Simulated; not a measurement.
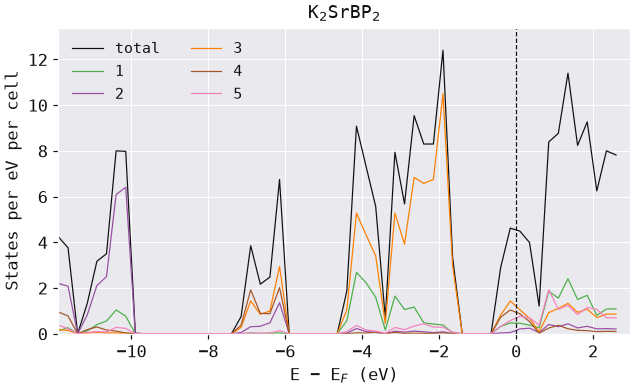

Density of states. Energies are counted from the Fermi level. The partial curves are projected on Löwdin-orthogonalised atomic shells; they sum to less than the total at higher energies, where shells without a projector contribute.

System: K₂SrBP₂, space group P1 (No. 1), 12 atoms in the cell.

Computed with an electronic-structure code: DFT with r2SCAN, PAW plane waves, no spin polarisation, 3×3×3 k mesh, 500 eV cutoff, Fermi-Dirac smearing of 0.1 eV.

**Assign each number in the legend. The candidates: B 2p, B 2s, K 4s, P 3p, P 3s.**

1 is B 2p; 2 is P 3s; 3 is P 3p; 4 is B 2s; 5 is K 4s.

**What is the density of states at the Fermi level?**

It is a metal. The density of states at the Fermi level is about 4.6 per eV and cell (mean within 0.25 eV), or 0.38 per atom.

The structure was built from a prototype or by substitution, so it need not be a known phase. The atoms aren't at rest in this cell (largest force 1.7 eV/Å), so the relaxed material can differ.

Timing: the run behind this (12 atoms in its input) took 37 s of wall time on one thread (processor not recorded). The program was a development build.
